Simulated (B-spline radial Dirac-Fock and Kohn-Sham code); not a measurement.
Mendelevium in charge state +11 (Md¹¹⁺), configuration [Rn] 5f4. Method: the impulse approximation on the Dirac–Fock momentum density (average of configuration) (computed with a B-spline radial code).

Before looking at the plot, say what to expect. Its caption: The total Compton profile J(pz).

J(0) = 7.45 a.u.⁻¹; the profile falls to half at pz ≈ 3.5 a.u. and is 5.12 at 2 a.u. and 3.26 at 4 a.u. Its area over all pz is the number of electrons, 90.

Here it is:

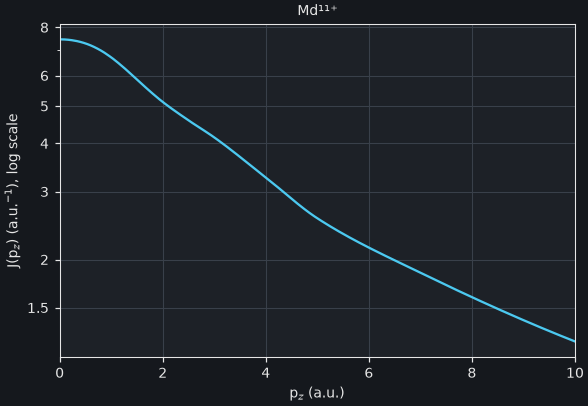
